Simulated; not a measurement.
# Gaps and decay in BeTe/ZnS stacks, part 5 of 5

Aim: gap, minibands and decay constants of BeTe/ZnS superlattices of several periods. The crystals are BeTe zinc blende(001) and ZnS zinc blende(001), on a common net of side 4.002 Å (+0.0 % and +3.9 % against typed lattice constants near PBE's). Layer spacings come from each crystal relaxed along the normal on that net, and the joins take bond lengths estimated from both crystals. The stacks are then relaxed. The first steps treat the bulk crystals alone.

PBE DFT, plane waves, PAW files (the session's first sound run).

So far, gap on path (eV): step 3 (band edges, strain -0.0001, crystal BeTe zinc blende(001)) 2.02; step 5 (the bulk crystal and its band edges, strain 0.0385, crystal ZnS zinc blende(001)) 1.70; step 7 (band edges of the superlattice, atomic layers of each crystal 4×4) 1.84; step 10 (band edges of the superlattice, atomic layers of each crystal 2×8) 1.44.

### Step 12. Relaxing the interfaces, stack BeTe 4 / ZnS 8, atomic layers of each crystal 4×8

This step: PBE DFT, plane waves, PAW files.

System of this step: BeTe (4) / ZnS (8). The cell holds 12 atoms: 2 Te, 2 Be, 4 S and 4 Zn. Its edges and angles: a = 4.002 Å, b = 4.002 Å, c = 15.971 Å, α = 90.0°, β = 90.0°, γ = 90.0°. Regions: 0: BeTe, 4 atoms (2 Te and 2 Be); 1: ZnS, 8 atoms (4 S and 4 Zn). The structure's axis is c.

The stack is relaxed at a fixed cell, since the spacings at the joins were only estimated. The total length stays as laid.

Input file input.yaml:

```yaml
crystal:
  lattice:
    - [4.002, 0.0, 0.0]
    - [0.0, 4.002, 0.0]
    - [0.0, 0.0, 15.9714436627]
  atoms:
    - { symbol: Te, position: [0.5, 0.0, 0.0] }
    - { symbol: Be, position: [0.5, 0.5, 0.0887034177] }
    - { symbol: Te, position: [0.0, 0.5, 0.1774068353] }
    - { symbol: Be, position: [0.0, 0.0, 0.266110253] }
    - { symbol: S, position: [0.5, 0.0, 0.3170734549] }
    - { symbol: Zn, position: [0.5, 0.5, 0.3982473771] }
    - { symbol: S, position: [0.0, 0.5, 0.4794212992] }
    - { symbol: Zn, position: [0.0, 0.0, 0.5605952214] }
    - { symbol: S, position: [0.5, 0.0, 0.6417691435] }
    - { symbol: Zn, position: [0.5, 0.5, 0.7229430657] }
    - { symbol: S, position: [0.0, 0.5, 0.8041169878] }
    - { symbol: Zn, position: [0.0, 0.0, 0.88529091] }
kpoints:
  mp_grid: { grid: [6, 6, 2] }
scf:
  occupations: { method: fixed }
  max_iter: 120
hamiltonian:
  xc: pbe
output:
  eigenvalues: false
  forces: true
relax:
  f_tol: 0.02
  max_steps: 40
```

Launch:

```sh
dft run input.yaml --threads 4 --pin off --max-ram 10240MiB --backend cpu --events-out ev --progress --plain --runs-dir out
```

Numbers of over 12 decimals in the logs are rounded to 6 here.

Log:

```text
[...]
Crystal: 12 atoms, lattice volume = 255.799 Å³
Basis set: ecut = 420 eV, 5013 PW (Γ), exchange–correlation on 54×54×216 points (8 copies of the dense FFT grid, shifted against one another)
Bands: 66, of which v1, the nominal top of the filled ones, is band 54 counted from 1 (53 counted from 0)
Symmetry: 4 space group operations
[...]
k-points: 32 of 72
[...]
- { symbol: Te, position: [0.0, 0.5, 0.168626] }
    - { symbol: Be, position: [0.0, 0.0, 0.256951] }
    - { symbol: S, position: [0.5, 0.0, 0.321855] }
    - { symbol: Zn, position: [0.5, 0.5, 0.403553] }
    - { symbol: S, position: [0.0, 0.5, 0.484142] }
    - { symbol: Zn, position: [0.0, 0.0, 0.564929] }
    - { symbol: S, position: [0.5, 0.0, 0.645539] }
    - { symbol: Zn, position: [0.5, 0.5, 0.726213] }
    - { symbol: S, position: [0.0, 0.5, 0.807188] }
    - { symbol: Zn, position: [0.0, 0.0, 0.888370] }
[...]
[key lines of the parts left out:]
SCF converged after 2 iterations
Free energy (F): -31037.620006 eV
Fermi energy:    6.487064 eV
```

Elapsed: 49 s, on 4 threads of Arm Neoverse V1, shared host; peak memory 0.84 GiB.

The steps of the relaxation:

```
step  energy less that of the first step (eV)  largest force component (eV/Å)
   1                                   0.0000                          0.8447
   2                                  -0.1299                          0.4292
   3                                  -0.1653                          0.1124
   4                                  -0.1672                          0.0158
   5                                  -0.1672                          0.0158
```

The run keeps the 4 symmetry operations that it works with, so distortions that break them were not tested.

The atoms that moved most (Å):

| atom | dx | dy | dz | length |
| --- | --- | --- | --- | --- |
| Be4 | 0.000 | 0.000 | -0.146 | 0.146 |
| Te3 | 0.000 | 0.000 | -0.140 | 0.140 |
| Be2 | 0.000 | 0.000 | -0.130 | 0.130 |
| Te1 | 0.000 | 0.000 | -0.100 | 0.100 |
| Zn6 | 0.000 | 0.000 | 0.085 | 0.085 |
| S5 | 0.000 | 0.000 | 0.076 | 0.076 |
| S7 | 0.000 | 0.000 | 0.075 | 0.075 |
| Zn8 | 0.000 | 0.000 | 0.069 | 0.069 |

The largest force component on a free atom ends at 0.016 eV/Å.

### Step 13. Band edges of the superlattice, atomic layers of each crystal 4×8

Another period, with its own band edges.

Input file input.yaml:

```yaml
crystal:
  lattice:
    - [4.002, 0.0, 0.0]
    - [0.0, 4.002, 0.0]
    - [0.0, 0.0, 15.9714436627]
  atoms:
    - { symbol: Te, position: [0.5, 0.0, -0.0062610333] }
    - { symbol: Be, position: [0.5, 0.5, 0.0805736384] }
    - { symbol: Te, position: [0.0, 0.5, 0.1686256604] }
    - { symbol: Be, position: [0.0, 0.0, 0.2569506722] }
    - { symbol: S, position: [0.5, 0.0, 0.32185498] }
    - { symbol: Zn, position: [0.5, 0.5, 0.4035529257] }
    - { symbol: S, position: [0.0, 0.5, 0.4841418208] }
    - { symbol: Zn, position: [0.0, 0.0, 0.5649287977] }
    - { symbol: S, position: [0.5, 0.0, 0.6455390423] }
    - { symbol: Zn, position: [0.5, 0.5, 0.7262133578] }
    - { symbol: S, position: [0.0, 0.5, 0.8071884021] }
    - { symbol: Zn, position: [0.0, 0.0, 0.8883697016] }
kpoints:
  mp_grid: { grid: [6, 6, 2] }
  band_path: { path: [VBM, CBM], npoints: 24 }
scf:
  occupations: { method: fixed }
  max_iter: 120
hamiltonian:
  xc: pbe
output:
  eigenvalues: true
  write_potential: true
  write_density: true
  volumetric_format: npy
```

Log:

```text
[...]
Crystal: 12 atoms, lattice volume = 255.799 Å³
Basis set: ecut = 420 eV, 5013 PW (Γ)
Bands: 66, of which v1, the nominal top of the filled ones, is band 54 counted from 1 (53 counted from 0)
Symmetry: 4 space group operations
[...]
k-points: 32 of 72
[...]
--- Band table (eV; the first three rows and the last of 32) ---
  k-point 0: bands = [... 50 lower, 5.0720, 5.9508, 6.1165, 6.4871, 7.9754, 8.5105, 8.9571, 9.0793, ... 8 higher]
  k-point 1: bands = [... 50 lower, 5.3135, 5.3969, 6.0785, 6.4716, 8.3388, 8.5118, 8.7867, 9.1331, ... 8 higher]
  k-point 2: bands = [... 50 lower, 5.2532, 5.4744, 5.6302, 6.4685, 8.6910, 8.8409, 9.2340, 9.4586, ... 8 higher]
  k-point 31: bands = [... 50 lower, 3.7562, 3.8086, 3.8154, 3.9470, 9.2037, 9.2823, 9.4393, 9.6770, ... 8 higher]
[key lines of the parts left out:]
SCF converged after 8 iterations
Free energy (F): -31037.620354 eV
Fermi energy:    6.487095 eV
```

The job ended after 1.7 min (4 threads; peak memory 1 GiB; 6.8 min of CPU time).

Levels at VBM (eV): -7.06, -7.05, -7.05, -7.05, -7.04, -6.98, -6.97, -6.88, -6.85, -6.81, -6.79, -6.75, -6.74, -6.63, -6.62, -6.61, -6.61, -6.58, -6.55, -6.46, -4.96, -4.13, -3.85, -3.57, -3.16, -2.91, -2.75, -2.36, -2.29, -2.25, -2.07, -1.55, -1.51, -1.43, -1.42, -0.54, -0.37, 0.00, 1.49, 2.02.

The searched edges give 1.49 eV, as on the mesh.

For the gap on path, step 7 gave 1.84 eV; this run, with 12 atoms and atomic layers of each crystal 4×8, gives 1.49 eV.

### Step 14. Minibands and complex bands along the stacking, atomic layers of each crystal 4×8

This step: PBE DFT, plane waves, PAW files; complex bands by layer matching along the plane's normal.

The whole cell is now the period, so open channels are minibands and Im kz is the decay through the stack.

Edit input.yaml of step 13 so:

```diff
@@ -20,3 +20,2 @@
   mp_grid: { grid: [6, 6, 2] }
-  band_path: { path: [VBM, CBM], npoints: 24 }
 scf:
@@ -28,4 +27,6 @@
   eigenvalues: true
-  write_potential: true
-  write_density: true
-  volumetric_format: npy
+  transmission:
+    leads: [[0, 0]]
+    kpoints: [[0.0, 0.0], [0.5, 0.0]]
+    e_range: [-1.5, 2.99]
+    de: 0.06
```

Log:

```text
[...]
Crystal: 12 atoms, lattice volume = 255.799 Å³
Basis set: ecut = 420 eV, 5013 PW (Γ)
Bands: 66, of which v1, the nominal top of the filled ones, is band 54 counted from 1 (53 counted from 0)
Symmetry: 4 space group operations
[...]
k-points: 32 of 72
[...]
k-point 2: bands = [... 50 lower, 5.2532, 5.4744, 5.6302, 6.4685, 8.6910, 8.8409, 9.2340, 9.4586, ... 8 higher]
  k-point 31: bands = [... 50 lower, 3.7562, 3.8086, 3.8154, 3.9470, 9.2037, 9.2823, 9.4393, 9.6770, ... 8 higher]
--- Transmission ---
  basis      : 137 plane waves across, 20 finite elements along
  points     : 2, as listed
[...]
channels       : 0.000000e0 a spin
[...]
slowest decay  : 0.1501 /Å at (0.0000, 0.0000)
[key lines of the parts left out:]
SCF converged after 8 iterations
Free energy (F): -31037.620354 eV
Fermi energy:    6.487095 eV
```

It took 37 s on 4 threads; peak memory 0.87 GiB.

At the listed wavevectors the last open channel is at -0.54 eV and the next at +1.50 eV on the grid, wider than the gap, since narrow bands can fall between grid energies. At +0.72 eV, the grid energy nearest the filling level (the middle of the gap on the SCF mesh), the slowest state at the listed wavevectors decays with κ = 0.150 Å⁻¹, its amplitude falling by e over 6.7 Å.

### Step 15. A check of the settings: output.transmission.temperature = 200.0

This step: PBE DFT, plane waves, PAW files; complex bands by layer matching along the plane's normal; changed: output.transmission.temperature = 200.0.

This run repeats an earlier one, its twin (the minibands run), with one setting changed (output.transmission.temperature; files written aside). It is meant to test how the leads' temperature enters.

Edit input.yaml of step 14 so:

```diff
@@ -32 +32,2 @@
     de: 0.06
+    temperature: 200.0
```

Log:

```text
[...]
Crystal: 12 atoms, lattice volume = 255.799 Å³
Basis set: ecut = 420 eV, 5013 PW (Γ)
Bands: 66, of which v1, the nominal top of the filled ones, is band 54 counted from 1 (53 counted from 0)
Symmetry: 4 space group operations
[...]
k-points: 32 of 72
[...]
SCF iter   1: F=—  HF=-31037.627847 eV  |F-HF|=—  |Δ(HF+E_count)|=         —  Δρ=9.99e-4  dr2=3.20e-2  ethr=1.77e-3  ⟨swp⟩=5.5  Hψ=7874  notcnv=0  defer=283
[...]
SCF iter   8: F=-31037.620354 eV  HF=-31037.620354 eV  |F-HF|=4.05e-8  |Δ(HF+E_count)|=   2.10e-7  Δρ=4.37e-6  dr2=3.71e-8  ethr=9.26e-11  ⟨swp⟩=15.0  Hψ=11067  notcnv=0
SCF 1 converged in 8 iterations: F = -31037.620354 eV  dr2 = 3.71e-8
[...]
transmission: 20 of 40 steps passed
transmission: 40 of 40 steps passed
SCF converged after 8 iterations
Free energy (F): -31037.620354 eV
[...]
Internal energy: -31037.620354 eV  (E = F + TS)
E sigma→0 (E₀):  -31037.620354 eV
Fermi energy:    6.487095 eV
[...]
--- Band table (eV; the first three rows and the last of 32) ---
  k-point 0: bands = [... 50 lower, 5.0720, 5.9508, 6.1165, 6.4871, 7.9754, 8.5105, 8.9571, 9.0793, ... 8 higher]
  k-point 1: bands = [... 50 lower, 5.3135, 5.3969, 6.0785, 6.4716, 8.3388, 8.5118, 8.7867, 9.1331, ... 8 higher]
  k-point 2: bands = [... 50 lower, 5.2532, 5.4744, 5.6302, 6.4685, 8.6910, 8.8409, 9.2340, 9.4586, ... 8 higher]
  k-point 31: bands = [... 50 lower, 3.7562, 3.8086, 3.8154, 3.9470, 9.2037, 9.2823, 9.4393, 9.6770, ... 8 higher]
--- Transmission ---
  basis      : 137 plane waves across, 20 finite elements along
  points     : 2, as listed
[...]
channels       : 0.000000e0 a spin
[...]
slowest decay  : 0.1501 /Å at (0.0000, 0.0000)
```

Wall time 37 s (4 threads); peak memory 0.88 GiB; 2.3 min of CPU time.

Lower lead, k parallel (0, 0); values up to 1.128 1/Å, a degenerate pair printed once or twice; energies at which all values exceed this have no row. The Im kz of the slowest decaying states by energy, zero at the highest filled level on the SCF mesh:

| energy (eV) | decay 1 (Å⁻¹) | decay 2 (Å⁻¹) | decay 3 (Å⁻¹) | decay 4 (Å⁻¹) |
| --- | --- | --- | --- | --- |
| -1.500 | 0.0103 | 0.0360 | 0.862 | - |
| -1.020 | 0.118 | 0.177 | 0.804 | 1.05 |
| -0.480 | 0.0511 | 0.128 | 0.249 | 0.743 |
| 0.000 | 0.00982 | 0.136 | 0.275 | 0.690 |
| 0.480 | 0.154 | 0.333 | 0.357 | 0.640 |
| 1.020 | 0.132 | 0.395 | 0.405 | 0.581 |
| 1.500 | 0.420 | 0.426 | 0.465 | - |
| 1.980 | 0.0518 | 0.265 | 0.429 | 0.433 |
| 2.520 | 0.0607 | 0.0924 | 0.129 | 0.423 |

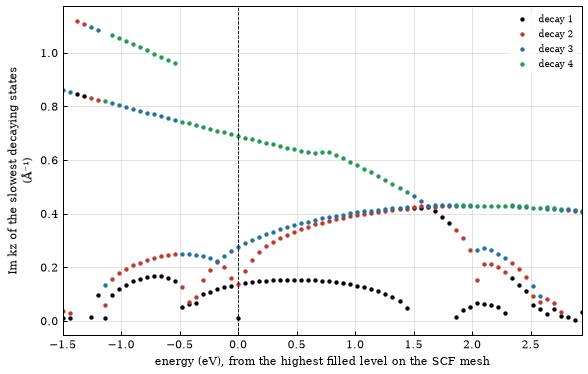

Im kz of the slowest decaying states against energy.

Lower lead, k parallel (0.5, 0); values up to 1.128 1/Å, a degenerate pair printed once or twice; energies at which all values exceed this have no row. The Im kz of the slowest decaying states by energy, zero at the highest filled level on the SCF mesh:

| energy (eV) | decay 1 (Å⁻¹) | decay 2 (Å⁻¹) | decay 3 (Å⁻¹) | decay 4 (Å⁻¹) |
| --- | --- | --- | --- | --- |
| -1.5000 | 0.601 | 0.630 | - | - |
| -1.2600 | 0.0729 | 0.57 | 0.608 | - |
| -1.0200 | 0.143 | 0.163 | 0.533 | 0.572 |
| -0.7800 | 0.193 | 0.209 | 0.654 | 0.654 |
| -0.4800 | 0.233 | 0.246 | 0.696 | 0.700 |
| -0.2400 | 0.254 | 0.266 | 0.713 | 0.718 |
| 0.0000 | 0.268 | 0.279 | 0.722 | 0.728 |
| 0.2400 | 0.277 | 0.287 | 0.726 | 0.732 |
| 0.4800 | 0.281 | 0.290 | 0.726 | 0.733 |
| 0.7200 | 0.280 | 0.287 | 0.723 | 0.730 |
| 1.0200 | 0.272 | 0.277 | 0.715 | 0.722 |
| 1.2600 | 0.260 | 0.263 | 0.707 | 0.713 |
| 1.5000 | 0.241 | 0.242 | 0.696 | 0.702 |
| 1.7400 | 0.209 | 0.215 | 0.683 | 0.690 |
| 1.9800 | 0.157 | 0.176 | 0.668 | 0.675 |
| 2.2200 | 0.109 | 0.651 | 0.658 | 0.666 |
| 2.5200 | 0.0863 | 0.620 | 0.627 | 0.635 |
| 2.7600 | 0.0553 | 0.0748 | 0.580 | 0.602 |

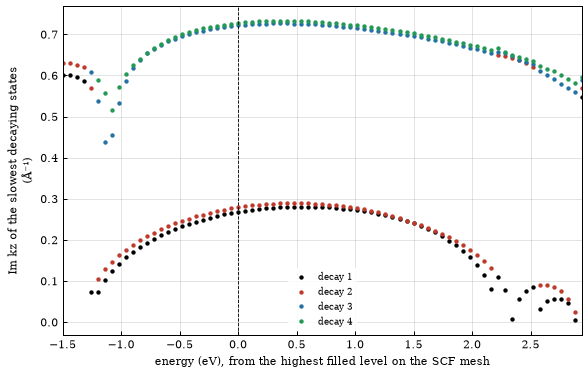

Im kz of the slowest decaying states, plotted against energy.

The temperature enters the conductance and not T(E) itself. No conductance was computed here for it to change.

### Step 16. Results

| Quantity | Value |
| --- | --- |
| gap, 4+4 layers | 1.84 eV |
| gap, 2+8 layers | 1.44 eV |
| gap, 4+8 layers | 1.49 eV |
| least decay at +0.95 eV, listed points, 4+4 layers | 0.165 Å⁻¹ |
| least decay at +0.72 eV, listed points, 2+8 layers | 0.145 Å⁻¹ |
| least decay at +0.72 eV, listed points, 4+8 layers | 0.150 Å⁻¹ |

In words: The gap is smallest for 2+8 layers and largest for 4+4, a spread of 0.40 eV (1.44 to 1.84 eV). Both layers differ between these two. Thickening the second crystal alone, from 4 to 8 planes, takes the gap from 1.84 to 1.49 eV. A semilocal functional narrows gaps.

[Logs are printed without paths, hosts, clocks, repeated set-up lines and the standing remarks that a program may print on its own settings, such as how far it seeks lower states.]

[Hosts, paths, dates, database ids (printed as entryN), source tags and the programs' standing remarks are cut or masked in the printed files.]
